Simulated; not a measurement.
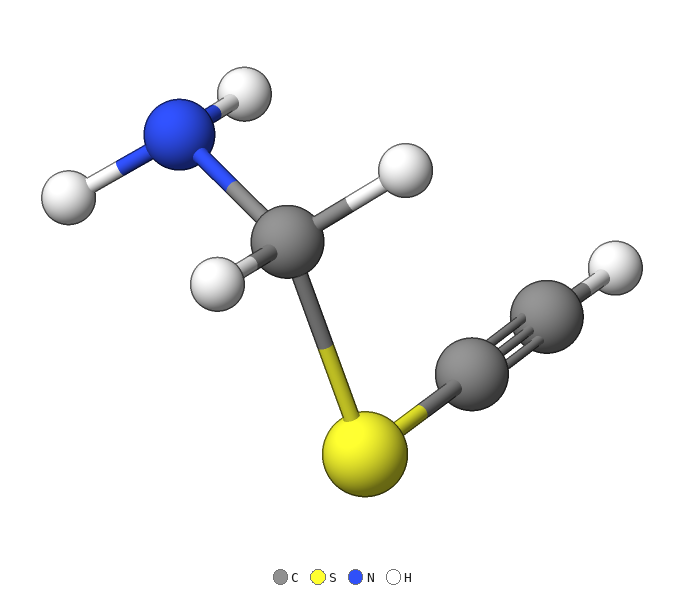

Sticks follow a distance rule. Harmonic vibrations computed with RKS PBE0-D4/def2-TZVP at a stationary point of the same level.

**Is this a minimum or a saddle point?**

A minimum: no imaginary frequency, and the lowest mode lies at 84 cm⁻¹.

**List the wavenumbers.**

24 modes: 84, 154, 331, 368, 385, 468, 546, 607, 713, 736, 836, 854, 1146, 1167, 1293, 1382, 1464, 1672, 2150, 3087, 3152, 3480, 3534, 3620 cm⁻¹.

The PBE0-D4/def2-TZVP vibrational analysis behind this (10 atoms in its input) needed 2.4 min of wall time on 4 threads (processor not recorded). The program was a development build.
